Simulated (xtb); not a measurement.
SiHBr$_{3}$: frequency calculation

The run: frequency calculation of SiHBr$_{3}$. Method and program: GFN2-xTB (xtb 6.7.1).

The geometry was optimised with GFN2-xTB.

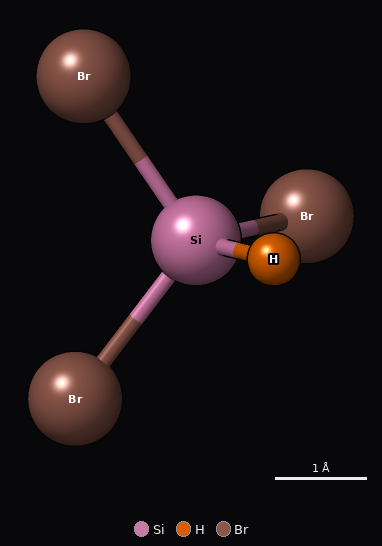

The input geometry (ball-and-stick view, seen at a tilt).

Input (mol.xyz)
```
5
Br3HSi
Si     0.00070300    -0.00147900     0.16400900
H      0.00690200    -0.01470700     1.60444900
Br     2.07177700     0.01012600    -0.59832500
Br    -1.04371000     1.79937400    -0.56865600
Br    -1.03566300    -1.79330200    -0.60148700
```

File input.inp
```
$chrg 0
$spin 0
$symmetry
   desy=0.01
$end
```

Command:
```bash
xtb mol.xyz --gfn2 --hess -I input.inp --parallel 1 | tee mol.out
```

What the program printed
```
* xtb version 6.7.1
   ID    Z sym.   atoms
    1   14 Si     1
    2    1 H      2
    3   35 Br     3-5

           -------------------------------------------------
          |                Calculation Setup                |
           -------------------------------------------------

          program call               : xtb mol.xyz --gfn2 --hess -I input.inp --parallel 1
          coordinate file            : mol.xyz
          omp threads                :                     1

           -------------------------------------------------
          |                 G F N 2 - x T B                 |
           -------------------------------------------------

      * Hamiltonian:
        H0-scaling (s, p, d)           1.850000    2.230000    2.230000
        zeta-weighting                 0.500000
      * Dispersion:
        s8                             2.700000
        a1                             0.520000
        a2                             5.000000
        s9                             5.000000
      * Repulsion:
        kExp                           1.500000    1.000000
        rExp                           1.000000
      * Coulomb:
        alpha                          2.000000
        third order                    shell-resolved
        anisotropic                    true
        a3                             3.000000
        a5                             4.000000
        cn-shift                       1.200000
        cn-exp                         4.000000
        max-rad                        5.000000

          ...................................................
          :                      SETUP                      :
          :.................................................:
          :  # basis functions                  41          :
          :  # atomic orbitals                  37          :
          :  # shells                           13          :
          :  # electrons                        26          :
          :  max. iterations                   250          :
          :  Hamiltonian                  GFN2-xTB          :
          :  restarted?                      false          :
          :  GBSA solvation                  false          :
          :  PC potential                    false          :
          :  electronic temp.          300.0000000     K    :
          :  accuracy                    1.0000000          :
          :  -> integral cutoff          0.2500000E+02      :
          :  -> integral neglect         0.1000000E-07      :
          :  -> SCF convergence          0.1000000E-05 Eh   :
          :  -> wf. convergence          0.1000000E-03 e    :
          :  Broyden damping             0.4000000          :
          :  net charge                          0          :
          :  unpaired electrons                  0          :
          ...................................................

 iter      E             dE          RMSdq      gap      omega  full diag
   1    -14.4283192 -0.144283E+02  0.112E+01    7.38       0.0  T
   2    -14.4805411 -0.522219E-01  0.700E+00    4.55       1.0  T
   3    -14.6065184 -0.125977E+00  0.478E+00    6.46       1.0  T
   4    -14.6373940 -0.308756E-01  0.232E+00    5.36       1.0  T
   5    -14.6500955 -0.127015E-01  0.121E+00    5.65       1.0  T
   6    -14.6453287  0.476684E-02  0.121E+00    6.03       1.0  T
   7    -14.6508514 -0.552268E-02  0.544E-01    5.85       1.0  T
   8    -14.6514046 -0.553280E-03  0.112E-01    5.80       1.0  T
   9    -14.6514114 -0.676455E-05  0.613E-02    5.78       1.0  T
  10    -14.6514154 -0.404280E-05  0.133E-02    5.79       3.4  T
  11    -14.6514143  0.112394E-05  0.191E-02    5.79       2.3  T
  12    -14.6514155 -0.120088E-05  0.447E-03    5.79      10.0  T
  13    -14.6514155  0.513894E-07  0.528E-03    5.79       8.5  T
  14    -14.6514155 -0.779315E-07  0.368E-04    5.79     121.6  T
  15    -14.6514155 -0.608404E-09  0.140E-04    5.79     320.0  T

   *** convergence criteria satisfied after 15 iterations ***

         #    Occupation            Energy/Eh            Energy/eV
      -------------------------------------------------------------
         1        2.0000           -0.9029466             -24.5704
       ...           ...                  ...                  ...
         7        2.0000           -0.5012042             -13.6385
         8        2.0000           -0.4633815             -12.6093
         9        2.0000           -0.4633810             -12.6092
        10        2.0000           -0.4593313             -12.4990
        11        2.0000           -0.4566967             -12.4273
        12        2.0000           -0.4566960             -12.4273
        13        2.0000           -0.4531543             -12.3310 (HOMO)
        14                         -0.2403672              -6.5407 (LUMO)
        15                         -0.2403654              -6.5407
        16                         -0.2284960              -6.2177
        17                         -0.1722729              -4.6878
        18                         -0.0861597              -2.3445
       ...                                ...                  ...
        37                          1.1450314              31.1579
      -------------------------------------------------------------
                  HL-Gap            0.2127871 Eh            5.7902 eV
             Fermi-level           -0.3467607 Eh           -9.4358 eV

 SCC (total)                   0 d,  0 h,  0 min,  0.068 sec
 SCC setup                      ...        0 min,  0.000 sec (  0.174%)
 Dispersion                     ...        0 min,  0.000 sec (  0.046%)
 classical contributions        ...        0 min,  0.000 sec (  0.025%)
 integral evaluation            ...        0 min,  0.009 sec ( 13.605%)
 iterations                     ...        0 min,  0.042 sec ( 61.657%)
 molecular gradient             ...        0 min,  0.011 sec ( 15.841%)
 printout                       ...        0 min,  0.000 sec (  0.259%)

         :::::::::::::::::::::::::::::::::::::::::::::::::::::
         ::                     SUMMARY                     ::
         :::::::::::::::::::::::::::::::::::::::::::::::::::::
         :: total energy             -14.615870286099 Eh    ::
         :: gradient norm              0.000006050205 Eh/a0 ::
         :: HOMO-LUMO gap              5.790232392296 eV    ::
         ::.................................................::
         :: SCC energy               -14.651413894732 Eh    ::
         :: -> isotropic ES            0.029025091336 Eh    ::
         :: -> anisotropic ES          0.006507821585 Eh    ::
         :: -> anisotropic XC         -0.015592254891 Eh    ::
         :: -> dispersion             -0.005684120164 Eh    ::
         :: repulsion energy           0.035543608633 Eh    ::
         :: add. restraining           0.000000000000 Eh    ::
         :: total charge               0.000000000000 e     ::
         :::::::::::::::::::::::::::::::::::::::::::::::::::::

           -------------------------------------------------
          |                Numerical Hessian                |
           -------------------------------------------------
step length          :   0.00500
SCC accuracy         :   0.30000
Hessian scale factor :   1.00000
frozen atoms in %    :   0.00000    0
RMS gradient         :   0.00001
estimated CPU  time      0.01 min

writing file <hessian>.

 projected vibrational frequencies (cm⁻¹)
eigval :       -0.00    -0.00    -0.00    -0.00     0.00     0.00
eigval :       87.34    87.39   136.57   339.35   464.78   464.83
eigval :      640.66   640.69  2442.22
           -------------------------------------------------
          |                Property Printout                |
           -------------------------------------------------

    * Orbital Energies and Occupations

         #    Occupation            Energy/Eh            Energy/eV
      -------------------------------------------------------------
         1        2.0000           -0.9029464             -24.5704
         2        2.0000           -0.8688249             -23.6419
         3        2.0000           -0.8688239             -23.6419
         4        2.0000           -0.6981482             -18.9976
         5        2.0000           -0.5131885             -13.9646
         6        2.0000           -0.5012047             -13.6385
         7        2.0000           -0.5012039             -13.6385
         8        2.0000           -0.4633815             -12.6093
         9        2.0000           -0.4633811             -12.6092
        10        2.0000           -0.4593313             -12.4990
        11        2.0000           -0.4566968             -12.4274
        12        2.0000           -0.4566961             -12.4273
        13        2.0000           -0.4531544             -12.3310 (HOMO)
        14                         -0.2403661              -6.5407 (LUMO)
        15                         -0.2403643              -6.5406
        16                         -0.2284953              -6.2177
        17                         -0.1722726              -4.6878
        18                         -0.0861591              -2.3445
        19                         -0.0861580              -2.3445
        20                         -0.0365529              -0.9947
        21                         -0.0365523              -0.9946
        22                         -0.0009698              -0.0264
        23                          0.0014400               0.0392
        24                          0.0014411               0.0392
       ...                                ...                  ...
        37                          1.1450317              31.1579
      -------------------------------------------------------------
                  HL-Gap            0.2127883 Eh            5.7903 eV
             Fermi-level           -0.3467603 Eh           -9.4358 eV

     #   Z          covCN         q      C6AA      α(0)
     1  14 Si       3.409     0.553   104.580    20.089
     2   1 H        0.924    -0.049     4.070     3.155
     3  35 Br       0.881    -0.168   189.554    22.198
     4  35 Br       0.881    -0.168   189.554    22.198
     5  35 Br       0.881    -0.168   189.554    22.198

 Mol. C6AA /au·bohr⁶  :       2849.614360
 Mol. C8AA /au·bohr⁸  :     176876.317709
 Mol. α(0) /au        :         89.839130

Wiberg/Mayer (AO) data.
largest (>0.10) Wiberg bond orders for each atom

 ---------------------------------------------------------------------------
     #   Z sym  total        # sym  WBO       # sym  WBO       # sym  WBO
 ---------------------------------------------------------------------------
     1  14 Si   4.188 --     3 Br   1.116     4 Br   1.116     5 Br   1.116
                             2 H    0.840
     2   1 H    0.998 --     1 Si   0.840
     3  35 Br   1.271 --     1 Si   1.116
     4  35 Br   1.271 --     1 Si   1.116
     5  35 Br   1.271 --     1 Si   1.116
 ---------------------------------------------------------------------------

Topologies differ in total number of bonds
Writing topology from bond orders to xtbtopo.mol

molecular dipole:
                 x           y           z       tot (Debye)
 q only:        0.003      -0.005       0.584
   full:        0.006      -0.012       1.369       3.479
molecular quadrupole (traceless):
                xx          xy          yy          xz          yz          zz
 q only:       -1.425      -0.000      -1.425       0.018      -0.039       2.850
  q+dip:       -5.169      -0.001      -5.167       0.067      -0.142      10.336
   full:       -4.604      -0.001      -4.602       0.059      -0.126       9.206

           -------------------------------------------------
          |               Frequency Printout                |
           -------------------------------------------------
 projected vibrational frequencies (cm⁻¹)
eigval :       -0.00    -0.00    -0.00    -0.00     0.00     0.00
eigval :       87.34    87.39   136.57   339.35   464.78   464.83
eigval :      640.66   640.69  2442.22
 reduced masses (amu)
   1: 73.29   2: 77.89   3: 78.90   4: 75.26   5: 75.98   6: 77.23   7: 76.23   8: 76.22
Molecule has the following symmetry elements: (C3) 3*(sigma)
It seems to be the C3v point group
   9: 65.62  10: 47.20  11: 37.46  12: 37.46  13:  2.90  14:  2.90  15:  1.88
 IR intensities (km·mol⁻¹)
   1:  0.14   2:  0.70   3:  0.89   4:  0.01   5:  0.11   6:  0.03   7: 11.68   8: 11.47
   9: 26.60  10: 41.27  11:  5.61  12:  5.64  13:473.58  14:473.58  15:150.53
 Raman intensities (Ä⁴*amu⁻¹)
   1:  0.00   2:  0.00   3:  0.00   4:  0.00   5:  0.00   6:  0.00   7:  0.00   8:  0.00
   9:  0.00  10:  0.00  11:  0.00  12:  0.00  13:  0.00  14:  0.00  15:  0.00
 output can be read by thermo (or use thermo option).
 writing <g98.out> molden fake output.
 recommended (thermochemical) frequency scaling factor: 1.0
           -------------------------------------------------
          |             Thermodynamic Functions             |
           -------------------------------------------------

c3v symmetry found (for desy threshold:  0.10E-01) used in thermo

          ...................................................
          :                      SETUP                      :
          :.................................................:
          :  # frequencies                           9      :
          :  # imaginary freq.                       0      :
          :  linear?                             false      :
          :  only rotor calc.                    false      :
          :  symmetry                              c3v      :
          :  rotational number                       3      :
          :  scaling factor                  1.0000000      :
          :  rotor cutoff                   50.0000000 cm⁻¹ :
          :  imag. cutoff                  -20.0000000 cm⁻¹ :
          :.................................................:

    mode    ω/cm⁻¹     T·S(HO)/kcal·mol⁻¹    T·S(FR)/kcal·mol⁻¹   T·S(vib)
   ------------------------------------------------------------------------
       1     87.34    -1.10878 ( 90.30%)    -0.89124 (  9.70%)    -1.08768
       2     87.39    -1.10843 ( 90.32%)    -0.89106 (  9.68%)    -1.08739
       3    136.57    -0.85015 ( 98.23%)    -0.75884 (  1.77%)    -0.84854
   ------------------------------------------------------------------------

   temp. (K)  partition function   enthalpy   heat capacity  entropy
                                   cal/mol     cal/K/mol   cal/K/mol   J/K/mol
 298.15  VIB   29.9                 2095.490     11.779     13.631
         ROT  0.437E+06              888.752      2.981     28.791
         INT  0.130E+08             2984.242     14.760     42.423
         TR   0.426E+28             1481.254      4.968     42.646
         TOT                        4465.4960    19.7277    85.0688   355.9277

       T/K    H(0)-H(T)+PV         H(T)/Eh          T*S/Eh         G(T)/Eh
   ------------------------------------------------------------------------
    298.15    0.711622E-02    0.191992E-01    0.404189E-01   -0.212197E-01
   ------------------------------------------------------------------------

         :::::::::::::::::::::::::::::::::::::::::::::::::::::
         ::                  THERMODYNAMIC                  ::
         :::::::::::::::::::::::::::::::::::::::::::::::::::::
         :: total free energy         -14.637090013567 Eh   ::
         ::.................................................::
         :: total energy              -14.615870286170 Eh   ::
         :: zero point energy           0.012082960049 Eh   ::
         :: G(RRHO) w/o ZPVE           -0.033302687446 Eh   ::
         :: G(RRHO) contrib.           -0.021219727397 Eh   ::
         :::::::::::::::::::::::::::::::::::::::::::::::::::::

           -------------------------------------------------
          | TOTAL ENERGY              -14.615870286170 Eh   |
          | TOTAL ENTHALPY            -14.596671105239 Eh   |
          | TOTAL FREE ENERGY         -14.637090013567 Eh   |
          | GRADIENT NORM               0.000006016077 Eh/α |
          | HOMO-LUMO GAP               5.790265092331 eV   |
           -------------------------------------------------

------------------------------------------------------------------------
------------------------------------------------------------------------
 total:
 *  cpu-time:     0 d,  0 h,  0 min,  0.481 sec
 * ratio c/w:     0.486 speedup
 SCF:
 *  cpu-time:     0 d,  0 h,  0 min,  0.021 sec
 * ratio c/w:     0.303 speedup
 analytical hessian:
 *  cpu-time:     0 d,  0 h,  0 min,  0.437 sec
 * ratio c/w:     0.508 speedup
```

File vibspectrum
```
$vibrational spectrum
#  mode     symmetry     wave number   IR intensity    selection rules
#                         cm**(-1)      (km*mol⁻¹)        IR
     1                      -0.00         0.00000          -
     2                      -0.00         0.00000          -
     3                      -0.00         0.00000          -
     4                      -0.00         0.00000          -
     5                       0.00         0.00000          -
     6                       0.00         0.00000          -
     7        a             87.34        11.67940         YES
     8        a             87.39        11.46744         YES
     9        a            136.57        26.59535         YES
    10        a            339.35        41.26726         YES
    11        a            464.78         5.60974         YES
    12        a            464.83         5.63730         YES
    13        a            640.66       473.57836         YES
    14        a            640.69       473.58080         YES
    15        a           2442.22       150.53272         YES
$end
```

Standard error
```
normal termination of xtb
```

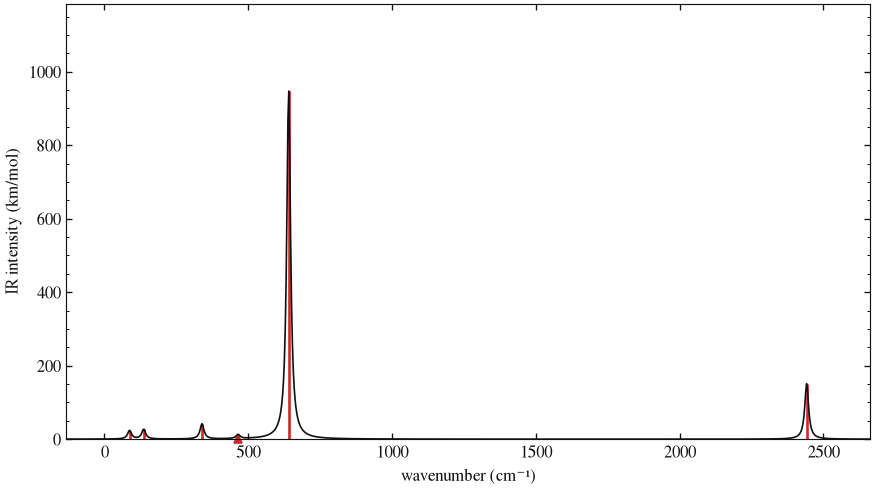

Harmonic infrared spectrum, unscaled: sticks (degenerate modes added up, dark ones marked on the axis) with a Lorentzian envelope of 16 cm⁻¹ full width, scaled to the tallest stick. 9 modes from 87 to 2442 cm⁻¹, none imaginary. The strongest line is at 641 cm⁻¹ (947 km/mol). All modes, in cm⁻¹ (km/mol): 87 (11.7), 87 (11.5), 137 (27), 339 (41), 465 (5.6), 465 (5.6), 641 (474), 641 (474), 2442 (151).

Summary

- outcome: converged
- electrons treated: 26
- total energy: −14.615870 hartree
- dispersion energy: −0.005684 hartree
- basis functions: 41
- HOMO: −12.33 eV
- LUMO: −6.54 eV
- zero-point energy: 0.012083 hartree
- dipole moment: 3.48 D
- wavenumbers, lowest and highest: 87 and 2442 cm⁻¹
- hardware: 1 thread of Intel Xeon @ 2.50GHz (Skylake/Cascade Lake), 189 GiB of memory available, shared host
- wall time: 1.2 s
- peak memory: 0.071 GiB

Remarks

Settings chosen away from the usual ones: method = gfn2-xtb; task = frequencies; x = {"symmetry_threshold": 0.01}; geo = {"prev": "A"}.
